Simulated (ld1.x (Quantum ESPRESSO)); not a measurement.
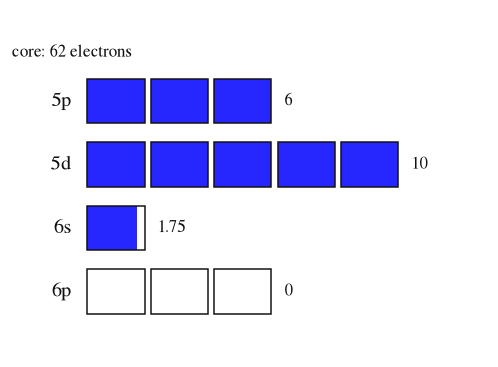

The valence shells of the reference configuration: a box for each of the 2l + 1 orbitals, shaded by the share of the shell that is filled, with the electron count at the right.

**Pseudopotential generation: Hg (part 1 of 2)**

- system: mercury (Hg, Z = 80), core [Kr] 4d10 4f14 5s2, reference valence 5p6 5d10 6s1.75 6p0 (an ion of charge +0.25), valence charge 18.
- method: PAW potential, BLYP, fully relativistic, made with ld1.x (Quantum ESPRESSO) 7.5

The input:
```
 &input
   title='Hg', zed=80., rel=2, dft='BLYP', iswitch=3,
   config='[Xe] 4f14 5d10 6s1.75 6p0', rel_dist='average',
   nld=5, rlderiv=2.60, eminld=-7.0, emaxld=5.0, deld=0.02
 /
 &inputp
   pseudotype=3, lpaw=.true., tm=.true., lloc=-1, rcloc=2.00,
   nlcc=.true., new_core_ps=.true., rcore=1.60,
   which_augfun='PSQ', rmatch_augfun_nc=.true.,
   file_pseudopw='Hg.UPF', file_wfcaegen='ae.wfc', file_wfcncgen='nc.wfc', file_beta='beta', file_chi='chi', file_wfcusgen='us.wfc'
 /
6
6S  1  0   1.75   0.00  1.85  2.25  0.0
6S  1  0   0.00   0.40  1.85  2.25  0.0
5P  2  1   6.00   0.00  1.50  1.90  0.0
6P  3  1   0.00   0.00  1.50  1.90  0.0
5D  3  2  10.00   0.00  2.05  2.40  0.0
5D  3  2   0.00   4.05  2.05  2.40  0.0
 &test
   configts(1)='5p6 5d10 6s1.75 6p0'
 /
```

Input of the test run:
```
 &input
   title='Hg', zed=80., rel=2, dft='BLYP', iswitch=2,
   config='[Xe] 4f14 5d10 6s1.75 6p0', rel_dist='average'
 /
 &test
   file_pseudo='Hg.UPF', nconf=8,
   configts(1)='5p6 5d10 6s1.75 6p0',
   configts(2)='5p6 5d10 6s2 6p0',
   configts(3)='5p6 5d10 6s1 6p0',
   configts(4)='5p6 5d10 6s0 6p0',
   configts(5)='5p6 5d10 6s0 6p2',
   configts(6)='5p6 5d9 6s2 6p1',
   configts(7)='5p6 5d9 6s2 6p0',
   configts(8)='5p6 5d10 6s1 6p1'
 /
```

Hardware: 1 CPU thread, shared host.

Run as:
```bash
ld1.x < Hg.in > Hg.out
```

The program's output:
```
     Program LD1 v.7.5
     --------------------------- All-electron run ----------------------------

     Hg
     dirac relativistic calculation

     atomic number is 80.00
     dft =BLYP   lsd =0 sic =0 latt =0  beta=0.20 tr2=1.0E-14
     Exchange-correlation= BLYP
                           (   1   3   1   3   0   0   0)
     mesh =1279 r(mesh) =  98.78773 a.u. xmin = -7.00 dx = 0.01250
     1 Ry =  13.60569312 eV, c = 137.03599908

     n l j   nl                  e(Ry)          e(Ha)          e(eV)
     Spin orbit split results
     1 0 0.5 1S 1( 2.00)     -6104.6614     -3052.3307    -83058.1494
     2 0 0.5 2S 1( 2.00)     -1081.1603      -540.5802    -14709.9355
     2 1 0.5 2P 1( 2.00)     -1037.1768      -518.5884    -14111.5099
     2 1 1.5 2P 1( 4.00)      -893.9544      -446.9772    -12162.8695
     3 0 0.5 3S 1( 2.00)      -256.6294      -128.3147     -3491.6213
     3 1 0.5 3P 1( 2.00)      -236.8565      -118.4283     -3222.5970
     3 1 1.5 3P 1( 4.00)      -205.1334      -102.5667     -2790.9814
     4 0 0.5 4S 1( 2.00)       -56.5201       -28.2601      -768.9954
     4 1 0.5 4P 1( 2.00)       -48.0504       -24.0252      -653.7593
     4 1 1.5 4P 1( 4.00)       -40.3876       -20.1938      -549.5013
     3 2 1.5 3D 1( 4.00)      -172.4621       -86.2311     -2346.4666
     3 2 2.5 3D 1( 6.00)      -165.6661       -82.8331     -2254.0027
     5 0 0.5 5S 1( 2.00)        -8.8183        -4.4092      -119.9797
     5 1 0.5 5P 1( 2.00)        -6.0235        -3.0118       -81.9545
     5 1 1.5 5P 1( 4.00)        -4.6760        -2.3380       -63.6196
     4 2 1.5 4D 1( 4.00)       -26.5640       -13.2820      -361.4215
     4 2 2.5 4D 1( 6.00)       -25.1360       -12.5680      -341.9927
     4 3 2.5 4F 1( 6.00)        -7.3457        -3.6728       -99.9431
     4 3 3.5 4F 1( 8.00)        -7.0375        -3.5187       -95.7500
     5 2 1.5 5D 1( 4.00)        -0.9542        -0.4771       -12.9830
     5 2 2.5 5D 1( 6.00)        -0.8187        -0.4094       -11.1390
     6 0 0.5 6S 1( 1.75)        -0.6398        -0.3199        -8.7047
     6 1 0.5 6P 1( 0.00)        -0.2332        -0.1166        -3.1724
     6 1 1.5 6P 1( 0.00)        -0.1746        -0.0873        -2.3753
     Averaged results
     1 0     1S 1( 2.00)     -6104.6614     -3052.3307    -83058.1494
     2 0     2S 1( 2.00)     -1081.1603      -540.5802    -14709.9355
     2 1     2P 1( 6.00)      -941.6952      -470.8476    -12812.4163
     3 0     3S 1( 2.00)      -256.6294      -128.3147     -3491.6213
     3 1     3P 1( 6.00)      -215.7077      -107.8539     -2934.8533
     4 0     4S 1( 2.00)       -56.5201       -28.2601      -768.9954
     4 1     4P 1( 6.00)       -42.9419       -21.4709      -584.2540
     3 2     3D 1(10.00)      -168.3845       -84.1923     -2290.9883
     5 0     5S 1( 2.00)        -8.8183        -4.4092      -119.9797
     5 1     5P 1( 6.00)        -5.1252        -2.5626       -69.7312
     4 2     4D 1(10.00)       -25.7072       -12.8536      -349.7642
     4 3     4F 1(14.00)        -7.1696        -3.5848       -97.5470
     5 2     5D 1(10.00)        -0.8729        -0.4365       -11.8766
     6 0     6S 1( 1.75)        -0.6398        -0.3199        -8.7047
     6 1     6P 1( 0.00)        -0.1941        -0.0971        -2.6410

     final scf error:  6.3E-15 reached in  25 iterations

     Etot =  -39326.278839 Ry,  -19663.139419 Ha, -535061.281548 eV

     Ekin =   45393.649827 Ry,   22696.824914 Ha,  617612.069282 eV
     Encl =  -99226.324133 Ry,  -49613.162067 Ha,-1350042.915883 eV
     Eh   =   15255.833856 Ry,    7627.916928 Ha,  207566.193778 eV
     Exc  =    -749.438388 Ry,    -374.719194 Ha,  -10196.628725 eV

     normalization and overlap integrals

     s(1S/1S) =  1.000000  <r> =   0.0166  <r2> =    0.0004  r(max) =   0.0102
     s(2S/2S) =  1.000000  <r> =   0.0692  <r2> =    0.0057  r(max) =   0.0589
     s(2P/2P) =  1.000000  <r> =   0.0569  <r2> =    0.0041  r(max) =   0.0442
     s(2P/2P) =  1.000000  <r> =   0.0656  <r2> =    0.0052  r(max) =   0.0513
     s(3S/3S) =  1.000000  <r> =   0.1801  <r2> =    0.0372  r(max) =   0.1662
     s(3P/3P) =  1.000000  <r> =   0.1704  <r2> =    0.0339  r(max) =   0.1561
     s(3P/3P) =  1.000000  <r> =   0.1863  <r2> =    0.0403  r(max) =   0.1704
     s(4S/4S) =  1.000000  <r> =   0.3991  <r2> =    0.1799  r(max) =   0.3746
     s(4P/4P) =  1.000000  <r> =   0.4011  <r2> =    0.1833  r(max) =   0.3746
     s(4P/4P) =  1.000000  <r> =   0.4354  <r2> =    0.2155  r(max) =   0.4037
     s(3D/3D) =  1.000000  <r> =   0.1621  <r2> =    0.0309  r(max) =   0.1327
     s(3D/3D) =  1.000000  <r> =   0.1670  <r2> =    0.0326  r(max) =   0.1378
     s(5S/5S) =  1.000000  <r> =   0.9018  <r2> =    0.9127  r(max) =   0.8232
     s(5P/5P) =  1.000000  <r> =   0.9716  <r2> =    1.0670  r(max) =   0.8763
     s(5P/5P) =  1.000000  <r> =   1.0690  <r2> =    1.2937  r(max) =   0.9565
     s(4D/4D) =  1.000000  <r> =   0.4425  <r2> =    0.2264  r(max) =   0.3987
     s(4D/4D) =  1.000000  <r> =   0.4537  <r2> =    0.2378  r(max) =   0.4088
     s(4F/4F) =  1.000000  <r> =   0.4793  <r2> =    0.2774  r(max) =   0.3653
     s(4F/4F) =  1.000000  <r> =   0.4861  <r2> =    0.2853  r(max) =   0.3699
     s(5D/5D) =  1.000000  <r> =   1.4568  <r2> =    2.5244  r(max) =   1.1394
     s(5D/5D) =  1.000000  <r> =   1.5261  <r2> =    2.7860  r(max) =   1.1829
     s(6S/6S) =  1.000000  <r> =   2.6548  <r2> =    8.0816  r(max) =   2.1825
     s(6P/6P) =  1.000000  <r> =   3.7084  <r2> =   16.2182  r(max) =   2.8733
     s(6P/6P) =  1.000000  <r> =   4.2988  <r2> =   21.8058  r(max) =   3.3383

     ------------------------ End of All-electron run ------------------------

     --------------------- Generating PAW atomic setup --------------------

      Generating local potential from pseudized AE potential:
      Matching radius rcloc =   2.0000

      Local pseudo, rcloc= 2.000 Estimated cut-off energy=     6.28 Ry

      Computing core charge for nlcc:

       r > 1.62 : true rho core
      Core charge pseudized with two Bessel functions
      Integrated core pseudo-charge :   2.48

     Fully relativistic calculation: |psi|^2

     Wfc 6S LC norm =  0.99992950 SC norm =  0.00006783 missing  0.00000267
     Speed at rcutus      0.613 a.u.,  v/c =  0.004476,  (v/c)^2 =  0.00002003

     Wfc 5P LC norm =  0.99946221 SC norm =  0.00053778 missing  0.00000000
     Speed at rcutus      0.451 a.u.,  v/c =  0.003292,  (v/c)^2 = -0.00001084

     Wfc 5P LC norm =  0.99954798 SC norm =  0.00045199 missing  0.00000003
     Speed at rcutus      0.508 a.u.,  v/c =  0.003705,  (v/c)^2 = -0.00001373

     Wfc 6P LC norm =  0.99996687 SC norm =  0.00003292 missing  0.00000021
     Speed at rcutus      0.587 a.u.,  v/c =  0.004284,  (v/c)^2 =  0.00001836

     Wfc 6P LC norm =  0.99997646 SC norm =  0.00001976 missing  0.00000377
     Speed at rcutus      0.424 a.u.,  v/c =  0.003091,  (v/c)^2 =  0.00000956

     Wfc 5D LC norm =  0.99974792 SC norm =  0.00025203 missing  0.00000005
     Speed at rcutus      0.215 a.u.,  v/c =  0.001571,  (v/c)^2 =  0.00000247

     Wfc 5D LC norm =  0.99976839 SC norm =  0.00023017 missing  0.00000144
     Speed at rcutus      0.279 a.u.,  v/c =  0.002033,  (v/c)^2 =  0.00000413
      Wfc-us  6S rcutus= 2.266  Estimated cut-off energy=     8.76 Ry
      Wfc-us  6S rcutus= 2.266  Estimated cut-off energy=    10.50 Ry
      Wfc-us  5P rcutus= 1.902  Estimated cut-off energy=    24.79 Ry
      Wfc-us  5P rcutus= 1.902  Estimated cut-off energy=    24.29 Ry
      Wfc-us  6P rcutus= 1.902  Estimated cut-off energy=    18.80 Ry
      Wfc-us  6P rcutus= 1.902  Estimated cut-off energy=    45.23 Ry
      Wfc-us  5D rcutus= 2.382  Estimated cut-off energy=    21.16 Ry
      Wfc-us  5D rcutus= 2.382  Estimated cut-off energy=    21.04 Ry
      Wfc-us  5D rcutus= 2.382  Estimated cut-off energy=    21.46 Ry
      Wfc-us  5D rcutus= 2.382  Estimated cut-off energy=    21.14 Ry

     Required augmentation: PSQ   radius:    2.400000

     Q pseudized with Bessel functions
     Expected ecutrho=     194.2784 due to l1=  1   l2=  2

     Estimated PAW energy = -951.178309 Ryd

     The PAW screened D coefficients
     1.36702     1.27444     0.00000     0.00000     0.00000     0.00000
     0.00000     0.00000     0.00000     0.00000
     1.27444     1.19259     0.00000     0.00000     0.00000     0.00000
     0.00000     0.00000     0.00000     0.00000
     0.00000     0.00000    -4.97561     0.00000    -0.59299     0.00000
     0.00000     0.00000     0.00000     0.00000
     0.00000     0.00000     0.00000    -3.14607     0.00000     0.12451
     0.00000     0.00000     0.00000     0.00000
     0.00000     0.00000    -0.59299     0.00000     0.09517     0.00000
     0.00000     0.00000     0.00000     0.00000
     0.00000     0.00000     0.00000     0.12451     0.00000    -0.38807
     0.00000     0.00000     0.00000     0.00000
     0.00000     0.00000     0.00000     0.00000     0.00000     0.00000
    -1.08235     0.00000     0.09225     0.00000
     0.00000     0.00000     0.00000     0.00000     0.00000     0.00000
     0.00000    -0.93701     0.00000     0.07945
     0.00000     0.00000     0.00000     0.00000     0.00000     0.00000
     0.09225     0.00000     0.60279     0.00000
     0.00000     0.00000     0.00000     0.00000     0.00000     0.00000
     0.00000     0.07945     0.00000     0.60309

     The PAW descreened D coefficients (US)
     0.95566     0.81993     0.00000     0.00000     0.00000     0.00000
     0.00000     0.00000     0.00000     0.00000
     0.81993     0.70077     0.00000     0.00000     0.00000     0.00000
     0.00000     0.00000     0.00000     0.00000
     0.00000     0.00000     0.79724     0.00000     1.02110     0.00000
     0.00000     0.00000     0.00000     0.00000
     0.00000     0.00000     0.00000     0.21702     0.00000    -1.10745
     0.00000     0.00000     0.00000     0.00000
     0.00000     0.00000     1.02110     0.00000     0.40776     0.00000
     0.00000     0.00000     0.00000     0.00000
     0.00000     0.00000     0.00000    -1.10745     0.00000    -2.32579
     0.00000     0.00000     0.00000     0.00000
     0.00000     0.00000     0.00000     0.00000     0.00000     0.00000
     3.15860     0.00000     2.63436     0.00000
     0.00000     0.00000     0.00000     0.00000     0.00000     0.00000
     0.00000     2.77381     0.00000     2.53919
     0.00000     0.00000     0.00000     0.00000     0.00000     0.00000
     2.63436     0.00000     1.96090     0.00000
     0.00000     0.00000     0.00000     0.00000     0.00000     0.00000
     0.00000     2.53919     0.00000     2.07255

     ------------------- End of pseudopotential generation -------------------

     --------------------------- All-electron run ----------------------------

     Hg
     dirac relativistic calculation

     atomic number is 80.00
     dft = SLA  LYP  B88  BLYP   lsd =0 sic =0 latt =0  beta=0.20 tr2=1.0E-14
     Exchange-correlation=  SLA  LYP  B88  BLYP
                           (   1   3   1   3   0   0   0)
     mesh =1279 r(mesh) =  98.78773 a.u. xmin = -7.00 dx = 0.01250
     1 Ry =  13.60569312 eV, c = 137.03599908

     n l j   nl                  e(Ry)          e(Ha)          e(eV)
     Spin orbit split results
     1 0 0.5 1S 1( 2.00)     -6104.6614     -3052.3307    -83058.1494
     2 0 0.5 2S 1( 2.00)     -1081.1603      -540.5802    -14709.9355
     2 1 0.5 2P 1( 2.00)     -1037.1768      -518.5884    -14111.5099
     2 1 1.5 2P 1( 4.00)      -893.9544      -446.9772    -12162.8695
     3 0 0.5 3S 1( 2.00)      -256.6294      -128.3147     -3491.6213
     3 1 0.5 3P 1( 2.00)      -236.8565      -118.4283     -3222.5970
     3 1 1.5 3P 1( 4.00)      -205.1334      -102.5667     -2790.9814
     4 0 0.5 4S 1( 2.00)       -56.5201       -28.2601      -768.9954
     4 1 0.5 4P 1( 2.00)       -48.0504       -24.0252      -653.7593
     4 1 1.5 4P 1( 4.00)       -40.3876       -20.1938      -549.5013
     3 2 1.5 3D 1( 4.00)      -172.4621       -86.2311     -2346.4666
     3 2 2.5 3D 1( 6.00)      -165.6661       -82.8331     -2254.0027
     5 0 0.5 5S 1( 2.00)        -8.8183        -4.4092      -119.9797
     5 1 0.5 5P 1( 2.00)        -6.0235        -3.0118       -81.9545
     5 1 1.5 5P 1( 4.00)        -4.6760        -2.3380       -63.6196
     4 2 1.5 4D 1( 4.00)       -26.5640       -13.2820      -361.4215
     4 2 2.5 4D 1( 6.00)       -25.1360       -12.5680      -341.9927
     4 3 2.5 4F 1( 6.00)        -7.3457        -3.6728       -99.9431
     4 3 3.5 4F 1( 8.00)        -7.0375        -3.5187       -95.7500
     5 2 1.5 5D 1( 4.00)        -0.9542        -0.4771       -12.9830
     5 2 2.5 5D 1( 6.00)        -0.8187        -0.4094       -11.1390
     6 0 0.5 6S 1( 1.75)        -0.6398        -0.3199        -8.7047
     6 1 0.5 6P 1( 0.00)        -0.2332        -0.1166        -3.1724
     6 1 1.5 6P 1( 0.00)        -0.1746        -0.0873        -2.3753
     Averaged results
     1 0     1S 1( 2.00)     -6104.6614     -3052.3307    -83058.1494
     2 0     2S 1( 2.00)     -1081.1603      -540.5802    -14709.9355
     2 1     2P 1( 6.00)      -941.6952      -470.8476    -12812.4163
     3 0     3S 1( 2.00)      -256.6294      -128.3147     -3491.6213
     3 1     3P 1( 6.00)      -215.7077      -107.8539     -2934.8533
     4 0     4S 1( 2.00)       -56.5201       -28.2601      -768.9954
     4 1     4P 1( 6.00)       -42.9419       -21.4709      -584.2540
     3 2     3D 1(10.00)      -168.3845       -84.1923     -2290.9883
     5 0     5S 1( 2.00)        -8.8183        -4.4092      -119.9797
     5 1     5P 1( 6.00)        -5.1252        -2.5626       -69.7312
     4 2     4D 1(10.00)       -25.7072       -12.8536      -349.7642
     4 3     4F 1(14.00)        -7.1696        -3.5848       -97.5470
     5 2     5D 1(10.00)        -0.8729        -0.4365       -11.8766
     6 0     6S 1( 1.75)        -0.6398        -0.3199        -8.7047
     6 1     6P 1( 0.00)        -0.1941        -0.0971        -2.6410

     final scf error:  6.3E-15 reached in  25 iterations

     Etot =  -39326.278839 Ry,  -19663.139419 Ha, -535061.281548 eV

     Ekin =   45393.649827 Ry,   22696.824914 Ha,  617612.069282 eV
     Encl =  -99226.324133 Ry,  -49613.162067 Ha,-1350042.915883 eV
     Eh   =   15255.833856 Ry,    7627.916928 Ha,  207566.193778 eV
     Exc  =    -749.438388 Ry,    -374.719194 Ha,  -10196.628725 eV

     normalization and overlap integrals

     s(1S/1S) =  1.000000  <r> =   0.0166  <r2> =    0.0004  r(max) =   0.0102
     s(2S/2S) =  1.000000  <r> =   0.0692  <r2> =    0.0057  r(max) =   0.0589
     s(2P/2P) =  1.000000  <r> =   0.0569  <r2> =    0.0041  r(max) =   0.0442
     s(2P/2P) =  1.000000  <r> =   0.0656  <r2> =    0.0052  r(max) =   0.0513
     s(3S/3S) =  1.000000  <r> =   0.1801  <r2> =    0.0372  r(max) =   0.1662
     s(3P/3P) =  1.000000  <r> =   0.1704  <r2> =    0.0339  r(max) =   0.1561
     s(3P/3P) =  1.000000  <r> =   0.1863  <r2> =    0.0403  r(max) =   0.1704
     s(4S/4S) =  1.000000  <r> =   0.3991  <r2> =    0.1799  r(max) =   0.3746
     s(4P/4P) =  1.000000  <r> =   0.4011  <r2> =    0.1833  r(max) =   0.3746
     s(4P/4P) =  1.000000  <r> =   0.4354  <r2> =    0.2155  r(max) =   0.4037
     s(3D/3D) =  1.000000  <r> =   0.1621  <r2> =    0.0309  r(max) =   0.1327
     s(3D/3D) =  1.000000  <r> =   0.1670  <r2> =    0.0326  r(max) =   0.1378
     s(5S/5S) =  1.000000  <r> =   0.9018  <r2> =    0.9127  r(max) =   0.8232
     s(5P/5P) =  1.000000  <r> =   0.9716  <r2> =    1.0670  r(max) =   0.8763
     s(5P/5P) =  1.000000  <r> =   1.0690  <r2> =    1.2937  r(max) =   0.9565
     s(4D/4D) =  1.000000  <r> =   0.4425  <r2> =    0.2264  r(max) =   0.3987
     s(4D/4D) =  1.000000  <r> =   0.4537  <r2> =    0.2378  r(max) =   0.4088
     s(4F/4F) =  1.000000  <r> =   0.4793  <r2> =    0.2774  r(max) =   0.3653
     s(4F/4F) =  1.000000  <r> =   0.4861  <r2> =    0.2853  r(max) =   0.3699
     s(5D/5D) =  1.000000  <r> =   1.4568  <r2> =    2.5244  r(max) =   1.1394
     s(5D/5D) =  1.000000  <r> =   1.5261  <r2> =    2.7860  r(max) =   1.1829
     s(6S/6S) =  1.000000  <r> =   2.6548  <r2> =    8.0816  r(max) =   2.1825
     s(6P/6P) =  1.000000  <r> =   3.7084  <r2> =   16.2182  r(max) =   2.8733
     s(6P/6P) =  1.000000  <r> =   4.2988  <r2> =   21.8058  r(max) =   3.3383

     ------------------------ End of All-electron run ------------------------

     Computing logarithmic derivative in   2.61625
     Computing logarithmic derivative in   2.61625
     Computing the partial wave expansion
     R is outside the sphere for l=    0 j= 0.50
     R is outside the sphere for l=    0 j= 0.50
     R is outside the sphere for l=    1 j= 0.50
     R is outside the sphere for l=    1 j= 0.50
     R is outside the sphere for l=    1 j= 1.50
     R is outside the sphere for l=    1 j= 1.50
     R is outside the sphere for l=    2 j= 1.50
     R is outside the sphere for l=    2 j= 1.50
     R is outside the sphere for l=    2 j= 2.50
     R is outside the sphere for l=    2 j= 2.50

     ---------------------- Testing the pseudopotential ----------------------

     Hg
     dirac relativistic calculation

     atomic number is 80.00   valence charge is 18.00
     dft = SLA  LYP  B88  BLYP   lsd =0 sic =0 latt =0  beta=0.20 tr2=1.0E-14
     mesh =1279 r(mesh) =  98.78773 xmin = -7.00 dx = 0.01250

     n l  j  nl             e AE (Ry)       e PS (Ry)    De AE-PS (Ry)
     2 1 0.5 5P   1( 2.00)       -6.02354       -6.02354       -0.00000
     2 1 1.5 5P   1( 4.00)       -4.67595       -4.67595       -0.00000
     3 2 1.5 5D   1( 4.00)       -0.95423       -0.95423        0.00000
     3 2 2.5 5D   1( 6.00)       -0.81870       -0.81871        0.00000
     1 0 0.5 6S   1( 1.75)       -0.63978       -0.63979        0.00000
     3 1 0.5 6P   1( 0.00)       -0.23317       -0.23316       -0.00000
     3 1 1.5 6P   1( 0.00)       -0.17458       -0.17458       -0.00000

     eps = 2.8E-15  iter =  5

     Etot =  -39326.278839 Ry,  -19663.139419 Ha, -535061.281548 eV
     Etotps =  -951.178310 Ry,    -475.589155 Ha,  -12941.440191 eV

     Ekin =     424.873324 Ry,     212.436662 Ha,    5780.696060 eV
     Encl =    -827.429923 Ry,    -413.714961 Ha,  -11257.757610 eV
     Ehrt =     200.816695 Ry,     100.408348 Ha,    2732.250329 eV
     Ecxc =    -749.438406 Ry,    -374.719203 Ha,  -10196.628970 eV
     (Ecc =      -2.804833 Ry,      -1.402417 Ha,     -38.161698 eV)

     ---------------------- End of pseudopotential test ----------------------
```

Output of the test run (extracts):
```
     ---------------------- Testing the pseudopotential ----------------------

     Hg
     dirac relativistic calculation

     atomic number is 80.00   valence charge is 18.00
     dft =SLA  LYP  B88  BLYP   lsd =0 sic =0 latt =0  beta=0.20 tr2=1.0E-14
     mesh =1279 r(mesh) =  98.78773 xmin = -7.00 dx = 0.01250

     n l  j  nl             e AE (Ry)       e PS (Ry)    De AE-PS (Ry)
     2 1 0.5 5P   1( 2.00)       -6.02354       -6.02354       -0.00000
     2 1 1.5 5P   1( 4.00)       -4.67595       -4.67595       -0.00000
     3 2 1.5 5D   1( 4.00)       -0.95423       -0.95423        0.00000
     3 2 2.5 5D   1( 6.00)       -0.81870       -0.81871        0.00000
     1 0 0.5 6S   1( 1.75)       -0.63978       -0.63979        0.00000
     3 1 0.5 6P   1( 0.00)       -0.23317       -0.23316       -0.00000
     3 1 1.5 6P   1( 0.00)       -0.17458       -0.17458       -0.00000

     eps = 1.4E-15  iter =  5

     Etot =  -39326.278839 Ry,  -19663.139419 Ha, -535061.281547 eV
     Etotps =  -951.178310 Ry,    -475.589155 Ha,  -12941.440195 eV

     Ekin =     424.873324 Ry,     212.436662 Ha,    5780.696063 eV
     Encl =    -827.429923 Ry,    -413.714962 Ha,  -11257.757618 eV
     Ehrt =     200.816695 Ry,     100.408348 Ha,    2732.250331 eV
     Ecxc =    -749.438406 Ry,    -374.719203 Ha,  -10196.628970 eV
     (Ecc =      -2.804833 Ry,      -1.402417 Ha,     -38.161698 eV)
```

(Continued in part 2.) Outcome of the run: generated.

Cost: the calculation behind this took 2.9 s of wall time on one thread (processor not recorded).
